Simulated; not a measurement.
# TiB3: candidate structures, part 2 of 3

Which of 2 starting structures gives the lowest energy for TiB3? Each is relaxed alike.

DFT PBE, scalar-relativistic, plane waves, PAW. The steps go on from the part before.

### Step 7. Rough relaxation on the coarse mesh (candidate B)

input.yaml

```yaml
crystal:
  lattice:
    - [4.6275152379, 0.0, 0.0]
    - [-2.3137576189, 4.0075457524, 0.0]
    - [0.0, 0.0, 3.7142949684]
  atoms:
    - { symbol: Ti, position: [0.3333333333, 0.6666666667, 0.25] }
    - { symbol: Ti, position: [0.6666666667, 0.3333333333, 0.75] }
    - { symbol: B, position: [0.833, 0.666, 0.25] }
    - { symbol: B, position: [0.167, 0.833, 0.75] }
    - { symbol: B, position: [0.334, 0.167, 0.25] }
    - { symbol: B, position: [0.167, 0.334, 0.75] }
    - { symbol: B, position: [0.833, 0.167, 0.25] }
    - { symbol: B, position: [0.666, 0.833, 0.75] }
basis:
  ecutwfc: 420
kpoints:
  mp_grid: { grid: [6, 6, 6] }
hamiltonian:
  xc: pbe
scf:
  occupations: { method: gaussian, width: 0.1 }
  lower_state_search: "off"
output:
  forces: true
  stress: true
  eigenvalues: true
relax:
  adjacent_minimum: "off"
  f_tol: 0.04
  max_steps: 70
  cell: { stress_tol: 0.4 }
```

Launch:

```bash
> dft run input.yaml --threads 1 --pin off --max-ram 2560MiB --backend cpu --events-out ev --progress --plain --runs-dir out
```

Output:

```text
Warning: RAYON_NUM_THREADS=1 ignored (pool sized by the plan → 1); use --threads N
Engine: dft, aarch64-unknown-linux-gnu
Pseudopotentials: kind: paw
Pseudopotential: Ti, paw, valence charge 12, recommended cutoff 420 eV (normal), Ti.paw
Pseudopotential: B, paw, valence charge 3, recommended cutoff 420 eV (normal), B.paw
Functional definition: PBE
  parameter kappa = 0.804
  parameter beta = 0.06672455060314922
  exchange = pbe_x(kappa = kappa, mu = beta*pi^2/3)
  correlation = pbe_c(beta = beta)
Crystal: 8 atoms, lattice volume = 68.882 Å³
Basis set: ecut = 420 eV, 1339 PW (Γ), exchange–correlation on 64×64×50 points (8 copies of the dense FFT grid, shifted against one another)
Bands: 29, of which v1, the nominal top of the filled ones, is band 21 counted from 1 (20 counted from 0)
Symmetry: 24 space group operations
Space group: P63/mmc (ITA 194), of the structure as read, at distance tolerance 4.1e-5 Å
k-points: 28 of 216
Non-local potential: Ti, projectors of the file, l = 0: 3, l = 1: 2, l = 2: 3, l = 3: 1
Non-local potential: B, projectors of the file, l = 0: 2, l = 1: 2, l = 2: 1
PAW form: soft (Blöchl's): semilocal exchange-correlation on the pseudo side does not see the compensation charge
PAW one-centre angular grid: Ti, 590 points (default); XC on 64 Gauss nodes
PAW one-centre angular grid: B, 110 points (default); XC on 64 Gauss nodes
Initial density: superposition of atomic densities (neutral atoms: chi_scale 0, normalization atom), corrected by the library's trained network
Initial wavefunctions: pseudopotential atomic-orbital guess
Functional: x = pbe(κ = 0.804, μ = 0.2195149727645171), c = pbe(β = 0.06672455060314922)
SCF iter   1: F=—  HF=-5931.536180 eV  |F-HF|=—  |Δ(HF+E_count)|=         —  Δρ=7.48e-3  dr2=7.30e-2  ethr=1.77e-3  ⟨swp⟩=4.4  Hψ=3380  notcnv=0
preconditioner: auto → Kerker (q_TF=auto, 2.512 Å⁻¹)  [metal: Δε(μ)=0.008 eV  Ē_g=7.698 eV  σ=0.100 eV  W_gap=0.04  n_scr=20 (ndim 8)  ℏωp=22.8 eV  f_vac=0.000  D(μ)=4.95/eV (n_scr^D=58)]
SCF iter   2: F=—  HF=-5931.523388 eV  |F-HF|=—  |Δ(HF+E_count)|=   1.28e-2  Δρ=4.55e-3  dr2=2.79e-2  ethr=1.74e-4  ⟨swp⟩=1.0  Hψ=1036  notcnv=0
SCF iter   3: F=—  HF=-5931.514740 eV  |F-HF|=—  |Δ(HF+E_count)|=   8.65e-3  Δρ=6.02e-4  dr2=2.21e-4  ethr=6.64e-5  ⟨swp⟩=2.0  Hψ=1078  notcnv=0
SCF iter   4: F=—  HF=-5931.514723 eV  |F-HF|=—  |Δ(HF+E_count)|=   1.64e-5  Δρ=1.50e-4  dr2=1.15e-5  ethr=5.26e-7  ⟨swp⟩=2.1  Hψ=1141  notcnv=0
SCF iter   5: F=—  HF=-5931.514695 eV  |F-HF|=—  |Δ(HF+E_count)|=   2.85e-5  Δρ=4.13e-5  dr2=9.18e-7  ethr=2.73e-8  ⟨swp⟩=2.5  Hψ=1252  notcnv=0
SCF iter   6: F=-5931.514695 eV  HF=-5931.514695 eV  |F-HF|=6.47e-9  |Δ(HF+E_count)|=   3.92e-9  Δρ=7.74e-6  dr2=2.77e-8  ethr=2.38e-10  ⟨swp⟩=8.2  Hψ=3353  notcnv=0
SCF 1 converged in 6 iterations: F = -5931.514695 eV  dr2 = 2.77e-8
relax step   1: F+E_penalty+E_count = -5931.51469497 eV  Δ(F+E_penalty+E_count) = +0.000e0 eV  max|allowed force component| = 2.635e0 eV/Å  Δτ_max = 0.0000 Å  P = -10.274 GPa  Ω = 68.882 Å³  (6 SCF iters, dr2 threshold 1.00e-7 eV, accepted)
Crystal: 8 atoms, lattice volume = 64.685 Å³
Basis set: ecut = 420 eV, 1267 PW (Γ), exchange–correlation on 64×64×50 points (8 copies of the dense FFT grid, shifted against one another)
Initial density: handed on by an earlier stage of this run
Initial wavefunctions: those handed on with the density
iter 1 solved again at ethr=2.73e-3 eV; its pass at ethr=3.10e-3 eV (dr2=1.15e0 eV) is discarded
SCF iter   1: F=—  HF=-5934.561613 eV  |F-HF|=—  |Δ(HF+E_count)|=         —  Δρ=2.92e-2  dr2=1.17e0  ethr=2.73e-3  ⟨swp⟩=1.0  Hψ=5006  notcnv=0
preconditioner: auto → Resta (q_TF=auto, 2.539 Å⁻¹)  ε∞=8.7  [insulator: Δε(μ)=0.235 eV  Ē_g=8.460 eV  σ=0.100 eV  W_gap=0.90  n_scr=20 (ndim 8)  ℏωp=23.5 eV  f_vac=0.000  D(μ)=0.16/eV (n_scr^D=0)  ε∞_Penn≈8.7]
SCF iter   2: F=—  HF=-5934.347303 eV  |F-HF|=—  |Δ(HF+E_count)|=   2.14e-1  Δρ=1.29e-2  dr2=2.35e-1  ethr=2.73e-3  ⟨swp⟩=2.0  Hψ=1101  notcnv=0
SCF iter   3: F=—  HF=-5934.283892 eV  |F-HF|=—  |Δ(HF+E_count)|=   6.34e-2  Δρ=2.11e-3  dr2=3.92e-3  ethr=5.58e-4  ⟨swp⟩=2.2  Hψ=1370  notcnv=0  defer=21
SCF iter   4: F=—  HF=-5934.282715 eV  |F-HF|=—  |Δ(HF+E_count)|=   1.18e-3  Δρ=4.36e-4  dr2=8.93e-5  ethr=9.32e-6  ⟨swp⟩=2.0  Hψ=1133  notcnv=0  defer=22
SCF iter   5: F=—  HF=-5934.282716 eV  |F-HF|=—  |Δ(HF+E_count)|=   1.37e-6  Δρ=8.51e-5  dr2=3.09e-6  ethr=2.13e-7  ⟨swp⟩=2.2  Hψ=1071  notcnv=0  defer=22
SCF iter   6: F=-5934.282716 eV  HF=-5934.282716 eV  |F-HF|=2.41e-8  |Δ(HF+E_count)|=   1.00e-7  Δρ=7.98e-6  dr2=4.89e-8  ethr=1.90e-9  ⟨swp⟩=7.6  Hψ=3516  notcnv=0
SCF 2 converged in 6 iterations: F = -5934.282716 eV  dr2 = 4.89e-8
relax step   2: F+E_penalty+E_count = -5934.28271634 eV  Δ(F+E_penalty+E_count) = -2.768e0 eV  max|allowed force component| = 3.250e0 eV/Å  Δτ_max = 0.1365 Å  P = -3.695 GPa  Ω = 64.685 Å³  energy of the carried Pulay correction = +5.772e-3 eV  (6 SCF iters, dr2 threshold 8.00e-7 eV, accepted)
Crystal: 8 atoms, lattice volume = 65.046 Å³
Basis set: ecut = 420 eV, 1289 PW (Γ), exchange–correlation on 64×64×50 points (8 copies of the dense FFT grid, shifted against one another)
iter 1 solved again at ethr=2.55e-3 eV; its pass at ethr=3.10e-3 eV (dr2=1.07e0 eV) is discarded
SCF iter   1: F=—  HF=-5936.688364 eV  |F-HF|=—  |Δ(HF+E_count)|=         —  Δρ=2.72e-2  dr2=1.08e0  ethr=2.55e-3  ⟨swp⟩=1.0  Hψ=4529  notcnv=0
preconditioner: auto → Resta (q_TF=auto, 2.536 Å⁻¹)  ε∞=8.3  [insulator: Δε(μ)=0.236 eV  Ē_g=8.669 eV  σ=0.100 eV  W_gap=0.73  n_scr=20 (ndim 8)  ℏωp=23.5 eV  f_vac=0.000  D(μ)=1.14/eV (n_scr^D=6)  ε∞_Penn≈8.3]
SCF iter   2: F=—  HF=-5936.515273 eV  |F-HF|=—  |Δ(HF+E_count)|=   1.73e-1  Δρ=1.15e-2  dr2=2.11e-1  ethr=2.55e-3  ⟨swp⟩=2.2  Hψ=1083  notcnv=0
SCF iter   3: F=—  HF=-5936.467795 eV  |F-HF|=—  |Δ(HF+E_count)|=   4.75e-2  Δρ=1.49e-3  dr2=1.87e-3  ethr=5.03e-4  ⟨swp⟩=2.1  Hψ=1354  notcnv=0  defer=17
SCF iter   4: F=—  HF=-5936.467239 eV  |F-HF|=—  |Δ(HF+E_count)|=   5.57e-4  Δρ=3.05e-4  dr2=5.08e-5  ethr=4.46e-6  ⟨swp⟩=2.0  Hψ=1148  notcnv=0  defer=17
SCF iter   5: F=—  HF=-5936.467209 eV  |F-HF|=—  |Δ(HF+E_count)|=   2.96e-5  Δρ=5.30e-5  dr2=1.16e-6  ethr=1.21e-7  ⟨swp⟩=2.4  Hψ=1158  notcnv=0  defer=17
SCF iter   6: F=-5936.467209 eV  HF=-5936.467209 eV  |F-HF|=1.66e-9  |Δ(HF+E_count)|=   9.68e-8  Δρ=4.01e-6  dr2=6.82e-9  ethr=1.90e-9  ⟨swp⟩=6.5  Hψ=3124  notcnv=0
SCF 3 converged in 6 iterations: F = -5936.467209 eV  dr2 = 6.82e-9
relax step   3: F+E_penalty+E_count = -5936.46720908 eV  Δ(F+E_penalty+E_count) = -2.184e0 eV  max|allowed force component| = 1.900e0 eV/Å  Δτ_max = 0.1160 Å  P = -7.000 GPa  Ω = 65.046 Å³  energy of the carried Pulay correction = +5.262e-3 eV  (6 SCF iters, dr2 threshold 8.00e-7 eV, accepted)
[... 12 lines left out ...]
relax step   4: F+E_penalty+E_count = -5936.98842547 eV  Δ(F+E_penalty+E_count) = -5.212e-1 eV  max|allowed force component| = 1.323e0 eV/Å  Δτ_max = 0.1055 Å  P = +9.872 GPa  Ω = 62.344 Å³  energy of the carried Pulay correction = +9.153e-3 eV  (6 SCF iters, dr2 threshold 8.00e-7 eV, accepted)
[... 10 lines left out ...]
relax step   5: F+E_penalty+E_count = -5937.27169582 eV  Δ(F+E_penalty+E_count) = -2.833e-1 eV  max|allowed force component| = 6.893e-3 eV/Å  Δτ_max = 0.0317 Å  P = -1.923 GPa  Ω = 64.120 Å³  energy of the carried Pulay correction = +6.578e-3 eV  (6 SCF iters, dr2 threshold 8.00e-7 eV, accepted)
[... 12 lines left out ...]
relax step   6: F+E_penalty+E_count = -5937.26563005 eV  Δ(F+E_penalty+E_count) = +6.066e-3 eV  max|allowed force component| = 2.098e-1 eV/Å  Δτ_max = 0.0036 Å  P = -1.472 GPa  Ω = 63.854 Å³  energy of the carried Pulay correction = +6.959e-3 eV  (6 SCF iters, dr2 threshold 8.00e-7 eV, rejected (line search))
[... 11 lines left out ...]
relax step   7: F+E_penalty+E_count = -5937.31400695 eV  Δ(F+E_penalty+E_count) = -4.231e-2 eV  max|allowed force component| = 5.163e-2 eV/Å  Δτ_max = 0.0001 Å  P = -0.630 GPa  Ω = 63.702 Å³  energy of the carried Pulay correction = +7.178e-3 eV  (6 SCF iters, accepted)
[... 12 lines left out ...]
relax step   8: F+E_penalty+E_count = -5937.31485984 eV  Δ(F+E_penalty+E_count) = -8.529e-4 eV  max|allowed force component| = 8.679e-3 eV/Å  Δτ_max = 0.0012 Å  P = -0.077 GPa  Ω = 63.583 Å³  energy of the carried Pulay correction = +7.349e-3 eV  (6 SCF iters, dr2 threshold 8.00e-7 eV, accepted)
Basis set: ecut = 420 eV, 1241 PW (Γ), exchange–correlation on 64×64×48 points (8 copies of the dense FFT grid, shifted against one another)
Initial wavefunctions: pseudopotential atomic-orbital guess (no wavefunctions were taken with the density)
iter 1 solved again at ethr=1.25e-8 eV; its pass at ethr=3.10e-3 eV (dr2=5.26e-6 eV) is discarded
SCF iter   1: F=—  HF=-5937.315285 eV  |F-HF|=—  |Δ(HF+E_count)|=         —  Δρ=2.88e-4  dr2=3.72e-6  ethr=1.25e-8  ⟨swp⟩=3.2  Hψ=5735  notcnv=0
preconditioner: auto → Kerker (q_TF=auto, 2.546 Å⁻¹)  [metal: Δε(μ)=0.005 eV  Ē_g=8.739 eV  σ=0.100 eV  W_gap=0.03  n_scr=20 (ndim 8)  ℏωp=23.7 eV  f_vac=0.000  D(μ)=4.10/eV (n_scr^D=44)]
SCF iter   2: F=—  HF=-5937.315295 eV  |F-HF|=—  |Δ(HF+E_count)|=   1.01e-5  Δρ=1.51e-4  dr2=1.14e-6  ethr=8.86e-9  ⟨swp⟩=1.1  Hψ=878  notcnv=0
iter 3 did not close the SCF: its close was put off for the readings that it lacked (scf_convergence_deferred on its scf_iter line)
SCF iter   3: F=-5937.315308 eV  HF=-5937.315308 eV  |F-HF|=6.91e-9  |Δ(HF+E_count)|=   1.31e-5  Δρ=5.69e-6  dr2=4.51e-9  ethr=2.72e-9  ⟨swp⟩=2.2  Hψ=1182  notcnv=0
iter 4 did not close the SCF: its close was put off for the readings that it lacked (scf_convergence_deferred on its scf_iter line)
SCF iter   4: F=-5937.315308 eV  HF=-5937.315308 eV  |F-HF|=3.69e-10  |Δ(HF+E_count)|=   7.63e-9  Δρ=1.59e-6  dr2=7.68e-10  ethr=1.07e-11  ⟨swp⟩=2.2  Hψ=1315  notcnv=0
iter 5 did not close the SCF: its close was put off for the readings that it lacked (scf_convergence_deferred on its scf_iter line)
SCF iter   5: F=-5937.315308 eV  HF=-5937.315308 eV  |F-HF|=1.27e-11  |Δ(HF+E_count)|=  5.62e-10  Δρ=1.88e-7  dr2=2.46e-11  ethr=1.83e-12  ⟨swp⟩=2.6  Hψ=1256  notcnv=0
SCF iter   6: F=-5937.315308 eV  HF=-5937.315308 eV  |F-HF|=1.82e-12  |Δ(HF+E_count)|=  1.82e-12  Δρ=4.11e-8  dr2=7.73e-13  ethr=1.00e-12  ⟨swp⟩=1.9  Hψ=1931  notcnv=0
SCF 9 converged in 6 iterations: F = -5937.315308 eV  dr2 = 7.73e-13
relax step   9: F+E_penalty+E_count = -5937.31530783 eV  Δ(F+E_penalty+E_count) = -4.480e-4 eV  max|allowed force component| = 1.146e-2 eV/Å  Δτ_max = 0.0000 Å  P = -0.073 GPa  Ω = 63.583 Å³  stress off target by 1.81e-1 GPa  SCF on the basis re-selected at this cell (its energy is not comparable with the rows above)  (6 SCF iters)
basis re-selected at this cell: Δ(F+E_penalty+E_count) = -4.480e-4 eV, ΔP = +0.004 GPa vs the last step (what re-selecting the basis moved, of the pressure what is left beyond the Pulay correction that the steps carried, after the strain that the cell walked since its last selection, with what the two solves' SCF thresholds leave and, on support functions, any second-order correction that the steps lacked; it is no measure of the basis error at this ecutwfc). The dense FFT grid was sized anew with the basis: this SCF ran on 32×32×24 points, the steps before it on 32×32×25, so part of this shift can come from that change (see relax.cell in the input reference). This SCF's stress stands 1.81e-1 GPa from its target on what of the cell is left free (relax.cell.stress_tol is 4.00e-1 GPa) and its largest allowed force component is 1.15e-2 eV/Å (relax.f_tol is 4.00e-2 eV/Å): within both
SCF converged after 6 iterations
Free energy (F): -5937.315308 eV
Harris-Foulkes:  -5937.315308 eV  (|F-HF|=1.82e-12)
Internal energy: -5937.294827 eV  (E = F + TS)
E sigma→0 (E₀):  -5937.305068 eV
Entropy (-TS):   -0.020480 eV (-2.560 meV/atom)
Fermi energy:    15.443297 eV
--- Per-component energies (eV) ---
  E_band       = -156.460405
  E_kinetic    = 852.067955
  E_local      = -1648.646860  (includes V_loc(G=0)·N_el)
  E_nonlocal   = 80.857500
  E_hartree    = 699.983590
  E_xc         = -395.256575
  E_vxc        = -483.078016  (∫ρ·V_xc dr)
  E_paw        = -2566.519530  (= ΣΔE_a)
  E_vpaw       = -357.628397  (= ΣTr[D̂ρ^β])
  E_aug_tail   = 0.000208  (compensation charges beyond the density's cutoff)
  E_ewald      = -2959.781116
  E_smearing   = -0.020480  (= −TS)
  E_closure    = 0.000000  (closes the sum)
  Σ components = -5937.315308   (vs F -5937.315308, Δ=0.00e0)
--- Forces (eV/Å), atoms counted from 1 ---
  atom   1  Ti    -0.00000000     0.00000000     0.00000000
  atom   2  Ti     0.00000000    -0.00000000     0.00000000
  atom   3  B      0.00000000     0.01146455     0.00000000
  atom   4  B     -0.00992859     0.00573227     0.00000000
  atom   5  B     -0.00992859    -0.00573227     0.00000000
  atom   6  B     -0.00000000    -0.01146455     0.00000000
  atom   7  B      0.00992859    -0.00573227     0.00000000
  atom   8  B      0.00992859     0.00573227     0.00000000
  max |Σ_I F_I| component: 4.68e-17 eV/Å
--- Stress (GPa, compression-positive) ---
       -0.019535       0.000000       0.000000
       -0.000000      -0.019535       0.000000
        0.000000       0.000000      -0.181109
  P = ⅓ Tr σ = -0.0734 GPa (-0.734 kbar)
--- Band table (eV; the first three rows and the last of 28) ---
  k-point 0: bands = ["-41.8805", "-41.8351", "-18.3134", "-18.3134", "-18.1601", "-18.1601", "-18.0893", "-17.9939", "-1.8008", "5.2310", "5.2310", "6.9306", "7.6330", "9.4225", "9.4225", "10.5226", "11.5660", "12.8708", "12.8708", "14.6877", "14.6877", "14.9716", "14.9716", "15.7253", "16.4452", "16.4452", "18.4331", "18.6431", "18.6431"]
  k-point 1: bands = ["-41.8744", "-41.8350", "-18.2985", "-18.2985", "-18.1656", "-18.1656", "-18.1220", "-18.0401", "-1.4856", "5.4735", "5.4735", "5.6778", "7.3534", "9.5185", "9.5185", "10.9932", "11.3171", "11.3171", "13.4358", "13.4358", "13.5812", "15.9066", "15.9066", "16.0295", "17.2718", "17.2718", "18.7907", "18.8616", "18.8616"]
  k-point 2: bands = ["-41.8598", "-41.8371", "-18.2610", "-18.2610", "-18.1842", "-18.1842", "-18.1824", "-18.1359", "-0.5477", "3.1071", "6.2059", "6.2059", "8.5072", "9.1124", "9.1124", "9.9861", "9.9861", "11.0477", "11.8441", "11.8441", "16.4205", "16.6882", "16.6882", "16.7970", "17.6015", "17.6015", "19.4310", "19.4310", "19.7153"]
  k-point 27: bands = ["-41.8453", "-41.8453", "-18.3017", "-18.3017", "-18.2199", "-18.2199", "-18.1133", "-18.1133", "1.2670", "1.2670", "6.1463", "6.1463", "7.0683", "7.0683", "10.4450", "10.4450", "11.3329", "11.3329", "13.1467", "13.1467", "14.5704", "14.5704", "17.2414", "17.2414", "18.1854", "18.1854", "18.2728", "18.2728", "19.5243"]
--- Relaxed structure (8 steps of the walk, 7 accepted, 1 SCFs on fresh bases) ---
  F+E_penalty+E_count = -5937.31530783 eV   max|allowed force component| = 1.146e-2 eV/Å   (the final SCF, on the basis selected at the relaxed cell)
  cell:  # Å, volume = 63.5830 Å³
    - [4.765292017155522, -2.9727001824880344e-11, 0.0]
    - [-2.3826460085520167, 4.1268639433227365, 0.0]
    - [0.0, 0.0, 3.2331904492859675]
  atoms:
    - { symbol: Ti, position: [0.3333333333333333, 0.6666666666666666, 0.24999999999999994] }
    - { symbol: Ti, position: [0.6666666666666667, 0.33333333333333326, 0.7499999999999998] }
    - { symbol: B, position: [0.873858496641081, 0.7477169932821617, 0.24999999999999994] }
    - { symbol: B, position: [0.1261415033589191, 0.8738584966410805, 0.7499999999999998] }
    - { symbol: B, position: [0.2522830067178384, 0.12614150335891916, 0.24999999999999994] }
    - { symbol: B, position: [0.1261415033589192, 0.2522830067178383, 0.7499999999999998] }
    - { symbol: B, position: [0.8738584966410808, 0.12614150335891916, 0.24999999999999994] }
    - { symbol: B, position: [0.7477169932821617, 0.8738584966410806, 0.7499999999999998] }
```

Run time: 35 s. Hardware: 1 thread of Arm Neoverse V2, shared host; peak memory 0.35 GiB.

Relaxation path:

| step | energy from step 1 (eV/cell) | largest force component (eV/Å) | pressure (GPa) | volume (Å³) |
| --- | --- | --- | --- | --- |
| 1 | 0.0000 | 2.6347 | -10.27 | 68.88 |
| 2 | -2.7680 | 3.2504 | -3.70 | 64.69 |
| 3 | -4.9525 | 1.8997 | -7.00 | 65.05 |
| 4 | -5.4737 | 1.3234 | 9.87 | 62.34 |
| 5 | -5.7570 | 0.0069 | -1.92 | 64.12 |
| 6 | -5.7509 | 0.2098 | -1.47 | 63.85 |
| 7 | -5.7993 | 0.0516 | -0.63 | 63.70 |
| 8 | -5.8002 | 0.0087 | -0.08 | 63.58 |
| 9 | -5.8006 | 0.0115 | -0.07 | 63.58 |

Step 1 is the start. Step 9 repeats the geometry before it on a plane-wave basis chosen anew for that cell, so its energy need not be comparable with the rows above. Step 6 was tried and not accepted.

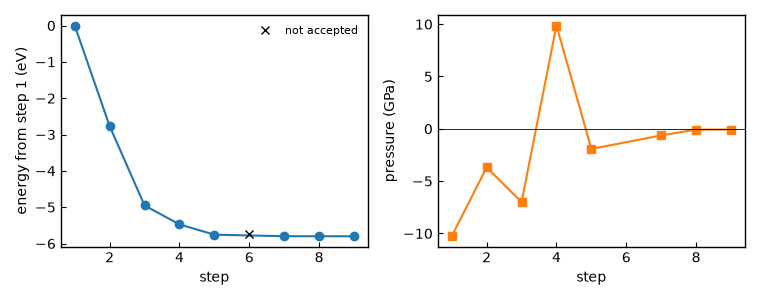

Energy and pressure along the relaxation.

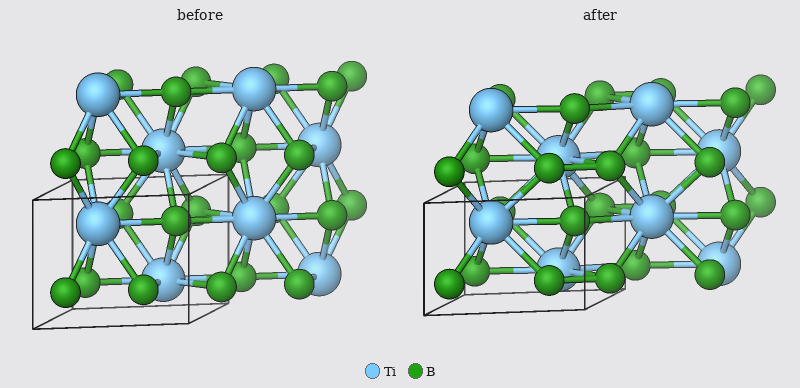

The structure before (left) and after (right) the relaxation, drawn at the same scale.

|  | before | after | change |
| --- | --- | --- | --- |
| a (Å) | 4.628 | 4.765 | +3.0 % |
| b (Å) | 4.628 | 4.765 | +3.0 % |
| c (Å) | 3.714 | 3.233 | -13.0 % |
| volume (Å³/atom) | 8.61 | 7.95 | -7.7 % |
| shortest distance (Å) | 2.286 | 1.803 | -21.1 % |
| space group (0.01 Å) | P6_3/mmc | P6_3/mmc | same |

The run keeps the 24 symmetry operations of the start, so it could not have lowered the symmetry.

(Continued in part 3 of 3.)
